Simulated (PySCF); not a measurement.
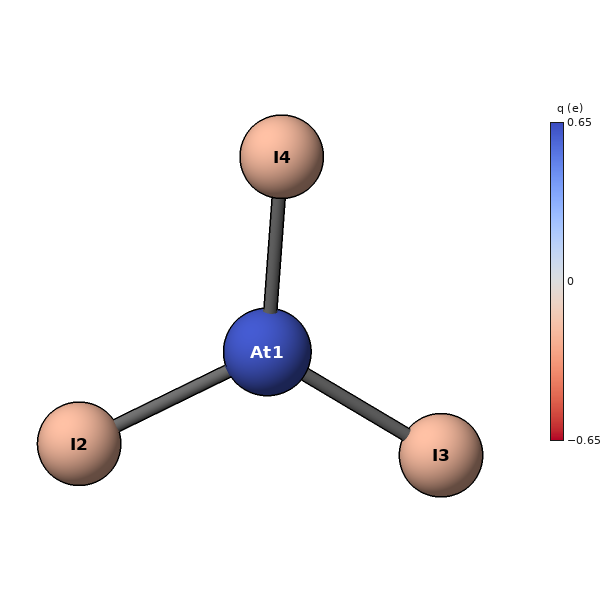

Atoms are coloured by their Mulliken charges. The geometry was computed by an optimisation with PBE0/def2-TZVP with core potentials. Level of theory: RKS-based PBE0, At def2-TZVP with ECP60, I def2-TZVP with ECP28; scalar-relativistic core potentials; density fitting (PySCF 2.14.0).

List the Mulliken charges.

```tsv
atom	value (e)
At1	0.61
I2	−0.20
I3	−0.20
I4	−0.20
```

Mulliken values depend strongly on the basis set and can even reverse the polarity of a bond. Its softest mode lies under 30 cm⁻¹, so another, bent or twisted shape can't be ruled out.

The PySCF run behind this (4 atoms in its input) took 1.8 min of wall time on 8 threads (processor not recorded).
